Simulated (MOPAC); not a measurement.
# C2H5BrMg (SMILES C[CH2][Mg][Br]): MNDOD

Aim: the vertical ionisation energy of C2H5BrMg at MNDOD, from 2 runs. 

Program for the calculation: MOPAC 23.2.5.

8 further runs of the same task are left out: 8 set aside as unsound or not needed.

## Step 1: The molecule

C2H5BrMg: 9 atoms, total charge 0, spin state singlet. SMILES: `C[CH2][Mg][Br]`. Geometry: optimised at MNDOD.

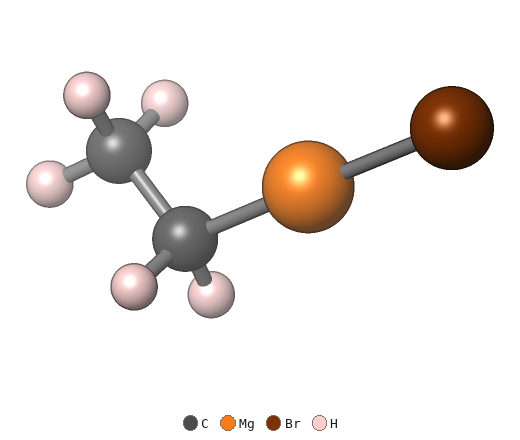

The structure, seen from a chosen angle (carbon dark grey, magnesium orange, bromine brown, hydrogen pink).

## Step 2: Vibrational wavenumbers at MNDOD

Input file mol.mop:

```
MNDOD FORCE THERMO(298,398,100) AUX(PRECISION=9) THREADS=1
frequencies of C2H5BrMg

C     -0.481547 1     0.922341 1     0.397290 1
C      0.386507 1    -0.330532 1     0.443556 1
Mg     0.465597 1    -1.282467 1    -1.257031 1
Br     0.572089 1    -2.406033 1    -3.228961 1
H     -1.539990 1     0.693084 1     0.139311 1
H     -0.496600 1     1.432259 1     1.385251 1
H     -0.108747 1     1.667159 1    -0.341437 1
H      1.420648 1    -0.048504 1     0.765445 1
H      0.000807 1    -1.014666 1     1.240901 1
```

The run is started by

```
$ mopac mol.mop
```

mol.out:

```text
MOPAC v23.2.5
MNDOD CALCULATION RESULTS
[...]
           Empirical Formula: C2 H5 Mg Br  =     9 atoms
      MOLECULAR POINT GROUP   :   Cs
[...]
 DIPOLE           X         Y         Z       TOTAL
 POINT-CHG.    -0.779    -1.817    -0.003     1.977
 HYBRID        -0.122    -0.373     0.000     0.393
 SUM           -0.901    -2.191    -0.002     2.369
          GRADIENT NORM =   0.03190
[...]
          ZERO POINT ENERGY      42.617 KCAL/MOL
[...]
 FREQUENCY            67.70         C 1 -- C 2         +23.0% (846.9%)      0.0%
[...]
 FREQUENCY            93.43         C 1 -- H 5         +18.2% (373.4%)      3.9%
[...]
 FREQUENCY          3229.08         C 2 -- H 8         +26.1% ( 51.6%)     97.1%
[...]
 FREQUENCY          3232.44         C 1 -- H 5         +47.4% ( 71.1%)     97.3%
[...]
 FREQUENCY          3240.52         C 1 -- H 6         +33.3% ( 58.3%)     98.7%
[...]
 FREQUENCY          3317.21         C 1 -- H 6         +42.9% ( 63.5%)     97.6%
[...]
   TEMP. (K)   PARTITION FUNCTION   H.O.F.    ENTHALPY  HEAT CAPACITY ENTROPY
                                   KCAL/MOL   CAL/MOLE    CAL/K/MOL  CAL/K/MOL
 298.00  VIB.     0.4108D+02                  2203.6190    12.8098    14.7785
         ROT.     0.1780D+06                   888.3052     2.9809    27.0064
         INT.     0.7314D+07                  3091.9242    15.7907    41.7849
         TRA.     0.1488D+28                  1480.5087     4.9681    40.5719
         TOT.                      -35.368    4572.4329    20.7588    82.3568
 298.00  VIB.     0.4108D+02                  2203.6190    12.8098    14.7785
         ROT.     0.1780D+06                   888.3052     2.9809    27.0064
[...]
           FORCE CONSTANT IN CARTESIAN COORDINATES (Millidynes/A)
    ATOM   CHEMICAL       X               Y               Z
   NUMBER   SYMBOL  FORCE CONSTANT  FORCE CONSTANT  FORCE CONSTANT
      1       C        8.967116        8.691301        8.896455
      2       C        7.699170        5.813414        7.770489
      3      Mg        0.871859        3.276305        0.290231
      4      Br        0.325655        1.541195        0.025392
      5       H        1.549375        1.760983        4.093962
      6       H        1.468291        5.291978        0.703905
      7       H        1.548442        1.758017        4.097861
      8       H        1.299401        1.877571        3.875860
      9       H        1.298633        1.874367        3.879833
[...]
 * JOB ENDED NORMALLY *
[...]
```

Run time: 0.16 s. Hardware: 1 thread of Arm Neoverse N1, shared host.

## Step 3: The doublet cation: the energy at MNDOD

Input file calc.mop:

```
MNDOD CHARGE=1 DISP 1SCF DOUBLET UHF AUX(PRECISION=9) THREADS=1
C2H5BrMg energy

C -0.481547 1 0.922341 1 0.397290 1
C 0.386507 1 -0.330532 1 0.443556 1
Mg 0.465597 1 -1.282467 1 -1.257031 1
Br 0.572089 1 -2.406033 1 -3.228961 1
H -1.539990 1 0.693084 1 0.139311 1
H -0.496600 1 1.432259 1 1.385251 1
H -0.108747 1 1.667159 1 -0.341437 1
H 1.420648 1 -0.048504 1 0.765445 1
H 0.000807 1 -1.014666 1 1.240901 1
```

The run is started by

```
$ mopac calc.mop
```

calc.out:

```text
MOPAC v23.2.5
MNDOD CALCULATION RESULTS
[...]
           Empirical Formula: C2 H5 Mg Br  =     9 atoms
      MOLECULAR POINT GROUP   :   Cs
[...]
     SCF FIELD WAS ACHIEVED
[...]
                              SUM =        195.45995 KCAL/MOL = FINAL HEAT OF FORMATION
          TOTAL ENERGY            =       -591.31089 EV
          ELECTRONIC ENERGY       =      -1571.90835 EV
          CORE-CORE REPULSION     =        980.59746 EV
          COSMO AREA              =        130.93 SQUARE ANGSTROMS
          COSMO VOLUME            =        114.33 CUBIC ANGSTROMS
          IONIZATION POTENTIAL    =         14.843453 EV
          ALPHA SOMO LUMO (EV)    =        -14.885 -6.232
          BETA  SOMO LUMO (EV)    =        -14.843 -9.471
          NO. OF ALPHA ELECTRONS  =         11
          NO. OF BETA  ELECTRONS  =         10
          MOLECULAR WEIGHT        =        133.2705         POINT GROUP:  Cs
[...]
                             CARTESIAN COORDINATES
   1    C       -0.481547000     0.922341000     0.397290000
   2    C        0.386507000    -0.330532000     0.443556000
   3   Mg        0.465597000    -1.282467000    -1.257031000
   4   Br        0.572089000    -2.406033000    -3.228961000
   5    H       -1.539990000     0.693084000     0.139311000
   6    H       -0.496600000     1.432259000     1.385251000
   7    H       -0.108747000     1.667159000    -0.341437000
   8    H        1.420648000    -0.048504000     0.765445000
   9    H        0.000807000    -1.014666000     1.240901000
           Empirical Formula: C2 H5 Mg Br  =     9 atoms
      MOLECULAR POINT GROUP   :   Cs
[...]
              NET ATOMIC CHARGES AND DIPOLE CONTRIBUTIONS
  ATOM NO.   TYPE          CHARGE      No. of ELECS.   s-Pop       p-Pop       d-Pop
    1          C          -0.005869        4.0059     1.22076     2.78511
    2          C          -0.215187        4.2152     1.29698     2.91821
    3         Mg           0.932103        1.0679     0.55171     0.51619
    4         Br          -0.206950        7.2070     1.94079     5.26214     0.00402
    5          H           0.054084        0.9459     0.94592
    6          H           0.118260        0.8817     0.88174
    7          H           0.054086        0.9459     0.94591
    8          H           0.134736        0.8653     0.86526
    9          H           0.134738        0.8653     0.86526
 DIPOLE           X         Y         Z       TOTAL
 POINT-CHG.    -0.648     5.401     9.065    10.572
 HYBRID         0.032     0.539     1.194     1.311
 SUM           -0.616     5.940    10.259    11.870
[...]
                    (S**2)  =    0.758368
[...]
 * JOB ENDED NORMALLY *
[...]
```

Run time: 0.04 s. Hardware: 1 thread of Arm Neoverse N1, shared host.

## Step 4: Results

At MNDOD:

```
                                          quantity           value
                   run 2, MNDOD: heat of formation  -35.4 kcal/mol
          run 2, MNDOD: lowest harmonic wavenumber         68 cm⁻¹
         run 2, MNDOD: highest harmonic wavenumber       3317 cm⁻¹
                   run 2, MNDOD: zero-point energy    178.3 kJ/mol
                      doublet cation: total energy    -21.73027 Eh
        doublet cation: HOMO energy (over α and β)       -14.84 eV
        doublet cation: LUMO energy (over α and β)        -9.47 eV
                 doublet cation: heat of formation  195.5 kcal/mol
                              doublet cation: ⟨S²⟩           0.758
vertical ionisation energy (to the doublet cation)       10.010 eV
```

**Reading.** The vertical ionisation energy comes to 10.01 eV (966 kJ/mol). All 21 modes (run 2, MNDOD) are real, so the shape is a minimum at this level.
